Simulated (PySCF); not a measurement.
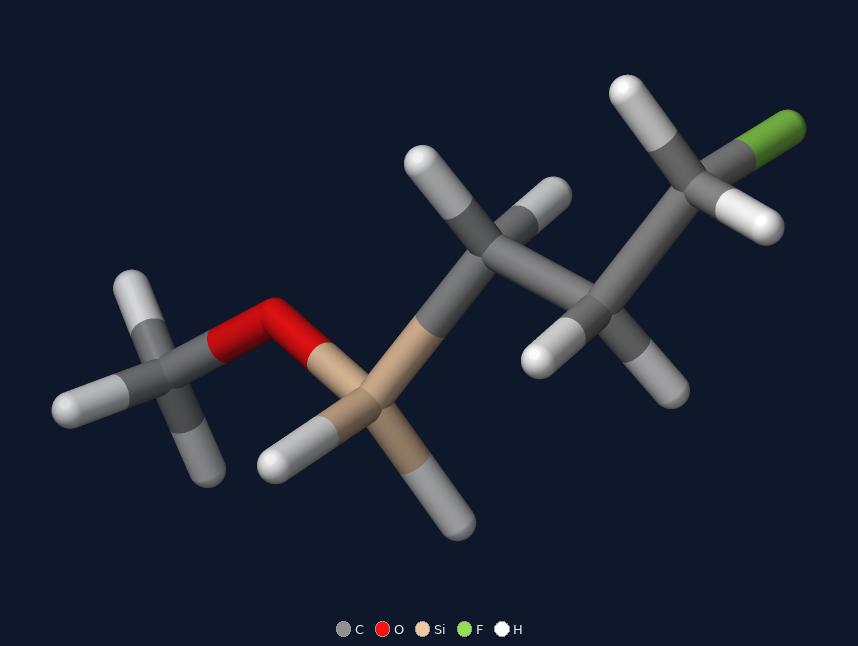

A stick model of a molecule.

Geometry: an end point of a reaction path computed with GFN2-xTB.

Description:

It has 18 atoms: 4 carbon, 11 hydrogen, 1 fluorine, 1 oxygen and 1 silicon (C₄H₁₁FOSi). As SMILES it reads `CO[SiH2]CCCF`. It has no ring. Among its groups: C–F bond, Si–H bond, Si–O bond. Coordination: 4 C tetrahedral; 1 O bent; 1 Si tetrahedral.

Run time: the PBE0/pcSseg-1 NMR shielding run behind this (18 atoms in its input) took 1.8 min (wall time) on one thread of Intel Xeon at 2.5 GHz, with a peak memory of 0.83 GiB. The host was shared with other jobs, which can slow a run.
